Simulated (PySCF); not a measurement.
Geometry relaxation of C4H12F4O2Ti (part 2 of 3)

The same run, continued: C4H12F4O2Ti (cis-Ti(OMe2)2F4), SMILES C[O](C)->[Ti]([F])([F])([F])([F])<-[O](C)C; PBE0-D3(BJ)/def2-SVP geometry optimisation, gas phase (PySCF 2.14.0). It belongs to a series of runs on one base structure; here: cis, OMe2.

Geometry of the input (Å):
```
Ti -0.9545  -0.1022  -0.9959
O  -0.8764  -0.0888  1.1990
C  -2.0337  -0.7343  1.7762
C  -0.3650  1.0679  1.9463
H  -2.2057  -1.6203  1.1562
H  -2.8574  -0.0497  1.8181
H  -1.6894  -1.0471  2.8232
H  -1.2159  1.8296  1.9592
H  -0.2215  0.7795  3.0421
H  0.4064  1.4732  1.4973
F  -0.8525  -0.0525  -2.7019
O  1.2168  0.0604  -0.8268
C  1.7049  0.8203  -1.9422
C  1.9144  -1.0870  -0.5120
H  1.1493  1.6328  -2.0849
H  1.8265  0.2268  -2.8039
H  2.8094  1.1366  -1.6392
H  1.9517  -1.7768  -1.3599
H  2.9856  -0.8276  -0.2702
H  1.4150  -1.5541  0.3376
F  -2.7891  -0.0273  -0.8932
F  -0.7519  1.6124  -0.7575
F  -0.7096  -1.6822  -0.7892
```

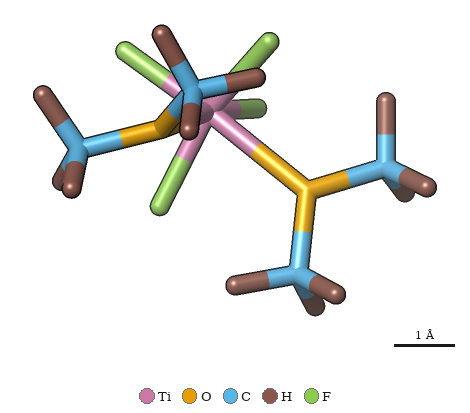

The geometry at step 16 of the log (stick view, seen at a tilt).

## Trajectory as extended XYZ, continued
```
23
Properties=species:S:1:pos:R:3:forces:R:3 step=11 energy=-42385.65297
Ti   -1.0681    0.0166   -1.1189    0.0316   0.0797  -0.0122
O    -0.9615    0.0424    1.1359   -0.0105   0.0035   0.0152
C    -1.8472   -0.8208    1.8210   -0.0030   0.0121  -0.0067
C    -0.6276    1.2046    1.8640    0.0049   0.0044  -0.0052
H    -1.9683   -1.7152    1.2006   -0.0010  -0.0001  -0.0008
H    -2.8256   -0.3344    1.9723    0.0001  -0.0013   0.0026
H    -1.4181   -1.1001    2.7979   -0.0016  -0.0072   0.0004
H    -1.5209    1.8268    2.0430   -0.0027  -0.0028   0.0019
H    -0.1802    0.9211    2.8316    0.0057  -0.0010  -0.0048
H     0.0881    1.7743    1.2634   -0.0070  -0.0080   0.0029
F    -0.8108   -0.0146   -2.8438   -0.0161  -0.0164  -0.0068
O     1.1761   -0.0395   -0.8949    0.0139   0.0333  -0.0186
C     1.9095    0.8068   -1.7587   -0.0118  -0.0215   0.0093
C     1.8669   -1.2136   -0.5299    0.0147  -0.0242   0.0115
H     1.3145    1.7160   -1.8970    0.0006  -0.0018  -0.0041
H     2.0782    0.3170   -2.7325   -0.0005   0.0040   0.0013
H     2.8791    1.0612   -1.2993    0.0019   0.0097   0.0033
H     2.0602   -1.8482   -1.4116    0.0008   0.0030   0.0009
H     2.8256   -0.9483   -0.0531   -0.0025   0.0041   0.0013
H     1.2333   -1.7637    0.1723   -0.0069  -0.0007  -0.0066
F    -2.8045    0.0724   -0.9771   -0.0239  -0.0045  -0.0139
F    -0.6942    1.7503   -0.8545   -0.0012  -0.0323   0.0206
F    -0.8473   -1.7213   -0.7524    0.0144  -0.0319   0.0085
23
Properties=species:S:1:pos:R:3:forces:R:3 step=12 energy=-42385.65416
Ti   -1.0585    0.0218   -1.1233   -0.0230   0.0522  -0.0310
O    -0.9741    0.0445    1.1306   -0.0138   0.0005   0.0277
C    -1.8511   -0.8312    1.8109   -0.0075   0.0051  -0.0123
C    -0.6541    1.2059    1.8663    0.0168  -0.0061  -0.0028
H    -1.9731   -1.7184    1.1805    0.0027  -0.0020   0.0004
H    -2.8306   -0.3509    1.9746    0.0011   0.0005   0.0011
H    -1.4152   -1.1210    2.7817    0.0006  -0.0036  -0.0015
H    -1.5571    1.8100    2.0586   -0.0013  -0.0030   0.0046
H    -0.1923    0.9215    2.8268   -0.0011   0.0022   0.0013
H     0.0455    1.7932    1.2642   -0.0029  -0.0020   0.0017
F    -0.8014   -0.0068   -2.8482   -0.0029  -0.0078  -0.0019
O     1.1833   -0.0417   -0.8966    0.0181   0.0168  -0.0079
C     1.9241    0.8118   -1.7462   -0.0146  -0.0167   0.0064
C     1.8739   -1.2151   -0.5280    0.0035  -0.0135   0.0097
H     1.3239    1.7160   -1.8935    0.0026   0.0045  -0.0004
H     2.1125    0.3251   -2.7178    0.0050   0.0003   0.0002
H     2.8838    1.0743   -1.2704   -0.0010   0.0049   0.0006
H     2.0926   -1.8378   -1.4122    0.0038   0.0030  -0.0010
H     2.8188   -0.9485   -0.0251   -0.0005   0.0016  -0.0001
H     1.2268   -1.7780    0.1513   -0.0028   0.0009  -0.0037
F    -2.7966    0.0806   -0.9941    0.0059  -0.0029  -0.0120
F    -0.6793    1.7528   -0.8502   -0.0054  -0.0204   0.0054
F    -0.8443   -1.7188   -0.7619    0.0168  -0.0146   0.0157
23
Properties=species:S:1:pos:R:3:forces:R:3 step=13 energy=-42385.65520
Ti   -1.0496    0.0279   -1.1341   -0.0518   0.0055  -0.0417
O    -0.9902    0.0436    1.1218   -0.0119   0.0199   0.0293
C    -1.8599   -0.8455    1.7935   -0.0104  -0.0035  -0.0085
C    -0.6806    1.2003    1.8697    0.0194  -0.0178  -0.0081
H    -1.9851   -1.7224    1.1495    0.0054  -0.0013   0.0028
H    -2.8389   -0.3699    1.9730    0.0005   0.0007   0.0011
H    -1.4162   -1.1511    2.7560   -0.0017  -0.0020   0.0002
H    -1.5917    1.7861    2.0799   -0.0013  -0.0008   0.0059
H    -0.2029    0.9115    2.8211   -0.0064   0.0004   0.0038
H     0.0022    1.8070    1.2679   -0.0008  -0.0002  -0.0035
F    -0.7897   -0.0001   -2.8584    0.0213   0.0010   0.0077
O     1.1908   -0.0393   -0.8953    0.0158  -0.0041  -0.0035
C     1.9415    0.8206   -1.7288   -0.0150  -0.0022   0.0003
C     1.8827   -1.2099   -0.5178   -0.0113   0.0056   0.0007
H     1.3358    1.7182   -1.8928    0.0007   0.0039   0.0052
H     2.1579    0.3342   -2.6948    0.0075  -0.0014   0.0018
H     2.8867    1.0955   -1.2315    0.0016   0.0014  -0.0016
H     2.1352   -1.8194   -1.4022    0.0062   0.0017  -0.0010
H     2.8085   -0.9387    0.0171    0.0022  -0.0018   0.0005
H     1.2201   -1.7875    0.1335   -0.0025   0.0023   0.0022
F    -2.7891    0.0858   -1.0268    0.0160  -0.0020   0.0021
F    -0.6715    1.7569   -0.8512    0.0005  -0.0115  -0.0001
F    -0.8386   -1.7142   -0.7712    0.0160   0.0063   0.0044
23
Properties=species:S:1:pos:R:3:forces:R:3 step=14 energy=-42385.65554
Ti   -1.0367    0.0310   -1.1494   -0.0437  -0.0678  -0.0317
O    -1.0131    0.0399    1.1121   -0.0176   0.0153   0.0129
C    -1.8791   -0.8611    1.7721   -0.0025  -0.0039  -0.0035
C    -0.7110    1.1895    1.8732    0.0213  -0.0207  -0.0054
H    -2.0062   -1.7276    1.1148    0.0051  -0.0039  -0.0015
H    -2.8575   -0.3891    1.9643   -0.0009  -0.0006  -0.0021
H    -1.4316   -1.1829    2.7277   -0.0030   0.0005  -0.0004
H    -1.6275    1.7606    2.1001   -0.0013   0.0009   0.0036
H    -0.2208    0.8944    2.8164   -0.0084  -0.0008   0.0048
H    -0.0414    1.8125    1.2734    0.0013   0.0046  -0.0043
F    -0.7601    0.0050   -2.8707    0.0280   0.0152   0.0066
O     1.2016   -0.0340   -0.8921    0.0105  -0.0254   0.0109
C     1.9607    0.8359   -1.7057   -0.0034   0.0148  -0.0068
C     1.8955   -1.2007   -0.5048   -0.0200   0.0225  -0.0094
H     1.3476    1.7253   -1.8863    0.0003   0.0014   0.0074
H     2.2096    0.3527   -2.6656    0.0062  -0.0031   0.0031
H     2.8887    1.1259   -1.1849    0.0035  -0.0037  -0.0006
H     2.1866   -1.7944   -1.3880    0.0059  -0.0003   0.0004
H     2.7983   -0.9250    0.0657    0.0040  -0.0026   0.0016
H     1.2166   -1.7948    0.1141    0.0043   0.0019   0.0059
F    -2.7773    0.0821   -1.0718    0.0116   0.0022   0.0135
F    -0.6630    1.7567   -0.8503   -0.0019   0.0181  -0.0100
F    -0.8228   -1.7121   -0.7861    0.0009   0.0355   0.0049
23
Properties=species:S:1:pos:R:3:forces:R:3 step=15 energy=-42385.65544
Ti   -1.0239    0.0322   -1.1688   -0.0321  -0.1033  -0.0073
O    -1.0389    0.0326    1.0980   -0.0183   0.0111  -0.0106
C    -1.9043   -0.8788    1.7436    0.0051  -0.0041   0.0026
C    -0.7390    1.1722    1.8737    0.0123  -0.0161   0.0011
H    -2.0307   -1.7352    1.0729    0.0015  -0.0021  -0.0010
H    -2.8824   -0.4099    1.9446   -0.0028  -0.0016  -0.0054
H    -1.4569   -1.2167    2.6938   -0.0024   0.0037  -0.0008
H    -1.6575    1.7340    2.1157   -0.0002   0.0024  -0.0016
H    -0.2412    0.8675    2.8100   -0.0050  -0.0016   0.0024
H    -0.0774    1.8080    1.2783    0.0021   0.0064  -0.0029
F    -0.7213    0.0093   -2.8855    0.0241   0.0200   0.0058
O     1.2127   -0.0253   -0.8840   -0.0019  -0.0339   0.0188
C     1.9801    0.8555   -1.6769    0.0109   0.0264  -0.0082
C     1.9103   -1.1855   -0.4843   -0.0160   0.0285  -0.0144
H     1.3598    1.7363   -1.8742   -0.0005  -0.0002   0.0054
H     2.2628    0.3756   -2.6291    0.0018  -0.0007   0.0017
H     2.8896    1.1600   -1.1321    0.0015  -0.0068   0.0006
H     2.2413   -1.7648   -1.3631    0.0020  -0.0018   0.0011
H     2.7889   -0.9029    0.1197    0.0035  -0.0030   0.0027
H     1.2189   -1.7959    0.1039    0.0040   0.0005   0.0087
F    -2.7654    0.0745   -1.1244    0.0139   0.0029   0.0234
F    -0.6619    1.7565   -0.8541    0.0013   0.0287  -0.0111
F    -0.8065   -1.7098   -0.7993   -0.0048   0.0445  -0.0109
23
Properties=species:S:1:pos:R:3:forces:R:3 step=16 energy=-42385.65571
Ti   -1.0192    0.0275   -1.1785    0.0060  -0.0793   0.0103
O    -1.0505    0.0252    1.0902   -0.0090   0.0029  -0.0278
C    -1.9212   -0.8857    1.7286    0.0087   0.0024   0.0062
C    -0.7450    1.1596    1.8705    0.0039  -0.0058   0.0070
H    -2.0446   -1.7408    1.0557   -0.0012  -0.0020  -0.0025
H    -2.8997   -0.4155    1.9248   -0.0038  -0.0035  -0.0061
H    -1.4802   -1.2264    2.6808   -0.0021   0.0030  -0.0003
H    -1.6602    1.7269    2.1127   -0.0006   0.0019  -0.0049
H    -0.2523    0.8485    2.8074   -0.0006  -0.0023  -0.0011
H    -0.0778    1.7932    1.2789    0.0000   0.0029   0.0007
F    -0.6980    0.0102   -2.8918    0.0056   0.0136   0.0008
O     1.2172   -0.0184   -0.8762   -0.0097  -0.0171   0.0149
C     1.9856    0.8690   -1.6610    0.0172   0.0185   0.0005
C     1.9182   -1.1745   -0.4725   -0.0039   0.0187  -0.0086
H     1.3618    1.7469   -1.8605   -0.0012  -0.0023   0.0022
H     2.2795    0.3931   -2.6117   -0.0032   0.0010   0.0001
H     2.8891    1.1770   -1.1080    0.0010  -0.0046   0.0017
H     2.2610   -1.7504   -1.3491   -0.0021  -0.0026   0.0014
H     2.7900   -0.8881    0.1397    0.0016  -0.0002   0.0019
H     1.2257   -1.7899    0.1093    0.0043  -0.0003   0.0049
F    -2.7604    0.0613   -1.1455   -0.0012   0.0019   0.0170
F    -0.6681    1.7531   -0.8580    0.0007   0.0234  -0.0066
F    -0.7935   -1.7122   -0.8076   -0.0103   0.0298  -0.0118
23
Properties=species:S:1:pos:R:3:forces:R:3 step=17 energy=-42385.65619
Ti   -1.0176    0.0228   -1.1862    0.0237  -0.0127   0.0143
O    -1.0562    0.0190    1.0805   -0.0016  -0.0042  -0.0257
C    -1.9292   -0.8921    1.7154    0.0039   0.0035   0.0047
C    -0.7477    1.1502    1.8636   -0.0021   0.0051   0.0088
H    -2.0481   -1.7479    1.0426   -0.0019  -0.0012  -0.0010
H    -2.9094   -0.4228    1.9058   -0.0025  -0.0032  -0.0053
H    -1.4928   -1.2312    2.6702   -0.0011   0.0019   0.0001
H    -1.6606    1.7218    2.1041   -0.0004   0.0001  -0.0053
H    -0.2596    0.8350    2.8016    0.0026  -0.0010  -0.0030
H    -0.0759    1.7822    1.2750   -0.0006  -0.0014   0.0028
F    -0.6853    0.0135   -2.8974   -0.0055  -0.0004  -0.0021
O     1.2180   -0.0135   -0.8677   -0.0098   0.0061   0.0034
C     1.9885    0.8802   -1.6440    0.0109   0.0049   0.0072
C     1.9217   -1.1662   -0.4617    0.0085  -0.0020   0.0032
H     1.3628    1.7570   -1.8423    0.0003   0.0000  -0.0015
H     2.2894    0.4092   -2.5950   -0.0047   0.0034  -0.0015
H     2.8880    1.1872   -1.0842   -0.0005  -0.0007   0.0022
H     2.2716   -1.7407   -1.3365   -0.0048  -0.0014   0.0011
H     2.7897   -0.8768    0.1548   -0.0007   0.0019  -0.0001
H     1.2300   -1.7850    0.1175    0.0008  -0.0007   0.0012
F    -2.7587    0.0517   -1.1560   -0.0084  -0.0012   0.0065
F    -0.6745    1.7510   -0.8644   -0.0012   0.0048   0.0002
F    -0.7868   -1.7150   -0.8174   -0.0049  -0.0015  -0.0103
23
Properties=species:S:1:pos:R:3:forces:R:3 step=18 energy=-42385.65610
Ti   -1.0109    0.0158   -1.2009    0.0314   0.0484   0.0151
O    -1.0683    0.0070    1.0623    0.0073  -0.0096  -0.0154
C    -1.9454   -0.9055    1.6889   -0.0025   0.0021   0.0034
C    -0.7578    1.1328    1.8524   -0.0054   0.0107   0.0055
H    -2.0584   -1.7607    1.0141   -0.0002  -0.0003  -0.0011
H    -2.9277   -0.4377    1.8718   -0.0007  -0.0024  -0.0037
H    -1.5163   -1.2455    2.6467   -0.0007   0.0006  -0.0002
H    -1.6691    1.7072    2.0924   -0.0007  -0.0014  -0.0038
H    -0.2742    0.8105    2.7903    0.0020  -0.0006  -0.0035
H    -0.0815    1.7652    1.2694   -0.0013  -0.0042   0.0031
F    -0.6620    0.0185   -2.9087   -0.0107  -0.0122  -0.0049
O     1.2218   -0.0034   -0.8524   -0.0123   0.0228  -0.0091
C     1.9965    0.9026   -1.6109    0.0054  -0.0092   0.0124
C     1.9296   -1.1509   -0.4409    0.0164  -0.0176   0.0098
H     1.3665    1.7756   -1.8117   -0.0001   0.0009  -0.0021
H     2.3151    0.4410   -2.5608   -0.0039   0.0034  -0.0018
H     2.8853    1.2118   -1.0354   -0.0002   0.0025   0.0015
H     2.2973   -1.7193   -1.3125   -0.0046  -0.0002   0.0008
H     2.7862   -0.8567    0.1893   -0.0015   0.0037  -0.0024
H     1.2358   -1.7784    0.1265   -0.0010   0.0011  -0.0021
F    -2.7522    0.0337   -1.1819   -0.0109  -0.0024   0.0006
F    -0.6825    1.7466   -0.8722   -0.0043  -0.0077   0.0016
F    -0.7703   -1.7205   -0.8378   -0.0016  -0.0284  -0.0035
23
Properties=species:S:1:pos:R:3:forces:R:3 step=19 energy=-42385.65595
Ti   -1.0047    0.0127   -1.2084    0.0182   0.0556   0.0106
O    -1.0757   -0.0006    1.0516    0.0136  -0.0100  -0.0043
C    -1.9555   -0.9152    1.6712   -0.0068  -0.0013   0.0006
C    -0.7675    1.1223    1.8468   -0.0068   0.0083   0.0015
H    -2.0632   -1.7693    0.9940    0.0010  -0.0001   0.0004
H    -2.9396   -0.4492    1.8485    0.0002  -0.0009  -0.0022
H    -1.5319   -1.2565    2.6310    0.0001   0.0007  -0.0001
H    -1.6796    1.6959    2.0858   -0.0004  -0.0008  -0.0012
H    -0.2864    0.7965    2.7847    0.0000  -0.0001  -0.0010
H    -0.0895    1.7567    1.2681   -0.0007  -0.0028   0.0017
F    -0.6489    0.0207   -2.9148   -0.0083  -0.0127  -0.0032
O     1.2255    0.0035   -0.8436   -0.0097   0.0167  -0.0095
C     2.0029    0.9167   -1.5905    0.0002  -0.0074   0.0087
C     1.9359   -1.1416   -0.4290    0.0105  -0.0166   0.0086
H     1.3702    1.7873   -1.7934    0.0004   0.0021  -0.0013
H     2.3325    0.4613   -2.5396   -0.0012   0.0019  -0.0010
H     2.8846    1.2278   -1.0051   -0.0006   0.0020   0.0002
H     2.3142   -1.7056   -1.2988   -0.0025   0.0007   0.0001
H     2.7850   -0.8445    0.2099   -0.0007   0.0026  -0.0025
H     1.2402   -1.7744    0.1302   -0.0009   0.0011  -0.0013
F    -2.7464    0.0241   -1.1957   -0.0055  -0.0016  -0.0027
F    -0.6858    1.7447   -0.8751   -0.0026  -0.0083  -0.0003
F    -0.7592   -1.7237   -0.8494    0.0022  -0.0292  -0.0017
23
Properties=species:S:1:pos:R:3:forces:R:3 step=20 energy=-42385.65589
Ti   -0.9988    0.0120   -1.2120    0.0008   0.0358  -0.0004
O    -1.0796   -0.0060    1.0453    0.0172  -0.0077   0.0081
C    -1.9611   -0.9234    1.6585   -0.0074  -0.0021  -0.0014
C    -0.7777    1.1161    1.8442   -0.0071   0.0023  -0.0030
H    -2.0623   -1.7772    0.9800    0.0024  -0.0002   0.0005
H    -2.9476   -0.4602    1.8292    0.0005   0.0000  -0.0007
H    -1.5429   -1.2642    2.6207   -0.0003   0.0005   0.0002
H    -1.6925    1.6866    2.0803   -0.0003   0.0001   0.0009
H    -0.2993    0.7895    2.7832   -0.0023  -0.0002   0.0012
H    -0.0990    1.7534    1.2697    0.0003  -0.0008  -0.0003
F    -0.6415    0.0222   -2.9180   -0.0030  -0.0077   0.0002
O     1.2290    0.0084   -0.8381   -0.0050   0.0037  -0.0045
C     2.0083    0.9268   -1.5765   -0.0030  -0.0024   0.0022
C     1.9406   -1.1362   -0.4226    0.0018  -0.0065   0.0021
H     1.3745    1.7965   -1.7798    0.0001   0.0010   0.0008
H     2.3445    0.4766   -2.5257    0.0014  -0.0002   0.0004
H     2.8855    1.2381   -0.9846    0.0004   0.0009  -0.0003
H     2.3242   -1.6969   -1.2921    0.0001   0.0007  -0.0002
H     2.7858   -0.8378    0.2208    0.0006   0.0007  -0.0014
H     1.2437   -1.7720    0.1315   -0.0001   0.0016  -0.0002
F    -2.7409    0.0188   -1.2022    0.0005   0.0000  -0.0045
F    -0.6859    1.7444   -0.8757   -0.0001  -0.0043  -0.0011
F    -0.7499   -1.7257   -0.8579    0.0024  -0.0152   0.0013
23
Properties=species:S:1:pos:R:3:forces:R:3 step=21 energy=-42385.65592
Ti   -0.9975    0.0129   -1.2115   -0.0037   0.0155  -0.0016
O    -1.0796   -0.0065    1.0459    0.0159  -0.0075   0.0072
C    -1.9616   -0.9247    1.6576   -0.0047  -0.0007  -0.0014
C    -0.7800    1.1159    1.8454   -0.0077   0.0010  -0.0028
H    -2.0610   -1.7783    0.9787    0.0019  -0.0006   0.0002
H    -2.9487   -0.4620    1.8268   -0.0001   0.0001  -0.0008
H    -1.5446   -1.2653    2.6204   -0.0004   0.0007   0.0004
H    -1.6956    1.6853    2.0804   -0.0001   0.0004   0.0006
H    -0.3024    0.7897    2.7850   -0.0021  -0.0002   0.0012
H    -0.1012    1.7538    1.2718    0.0006   0.0000  -0.0004
F    -0.6411    0.0218   -2.9177   -0.0007  -0.0037   0.0005
O     1.2299    0.0091   -0.8382   -0.0031  -0.0027  -0.0005
C     2.0092    0.9274   -1.5764   -0.0014   0.0014  -0.0004
C     1.9414   -1.1359   -0.4231   -0.0010  -0.0007  -0.0006
H     1.3756    1.7973   -1.7795    0.0003   0.0005   0.0008
H     2.3453    0.4774   -2.5257    0.0014  -0.0003   0.0005
H     2.8865    1.2386   -0.9845    0.0001   0.0002  -0.0001
H     2.3244   -1.6966   -1.2929    0.0003   0.0003  -0.0003
H     2.7869   -0.8377    0.2199    0.0008   0.0002  -0.0007
H     1.2445   -1.7715    0.1311    0.0000   0.0007   0.0007
F    -2.7397    0.0195   -1.2024    0.0018   0.0008  -0.0027
F    -0.6850    1.7450   -0.8749    0.0010  -0.0010  -0.0006
F    -0.7485   -1.7254   -0.8579    0.0008  -0.0043   0.0007
```

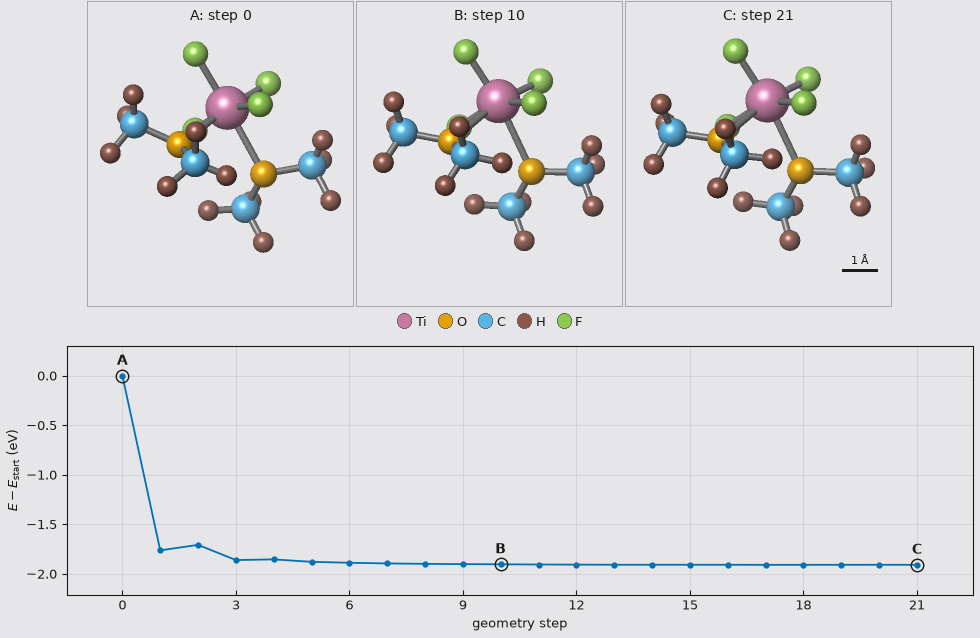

Frames of the relaxation (ball-and-stick view, seen at a tilt) above the curves, on which the letters mark them (steps are counted from 0).

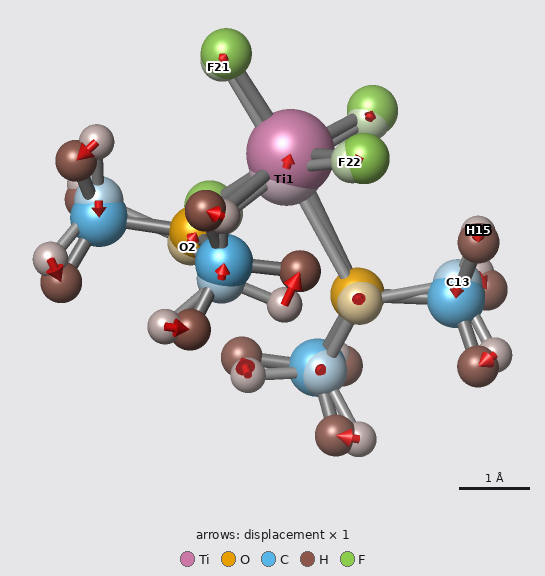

Start (faint) and end (solid) with the displacements as red arrows, at true length (ball-and-stick view, seen at a tilt). The two geometries are laid on each other by the best rigid fit. H10 moves most after the best rigid fit: 0.54 Å. By element the largest moves are H 0.54 Å, C 0.25 Å, Ti 0.22 Å, F 0.20 Å, O 0.20 Å. Among the contacts that change: Ti1–F23 1.612 → 1.791 Å, C4–H10 0.980 → 1.094 Å, C13–H15 0.995 → 1.095 Å, Ti1–F21 1.839 → 1.742 Å. Among the angles that change: Ti1–O12–C13 108.5° → 117.2°, F22–Ti1–F23 158.3° → 151.2°, H9–C4–H10 116.4° → 110.5°. After 21 geometry steps the energy has fallen by 1.908 eV. The largest force component goes from 7.1 to 0.016 eV/Å. (Atoms are counted from 1 in the order of the input.)

Run time: the PBE0-D3(BJ)/def2-SVP geometry optimisation behind this (23 atoms in its input) took 10 min of wall time on 2 threads of Intel Xeon Platinum 8259CL, with a peak memory of 1.4 GiB. The host was shared, so the time is rough.
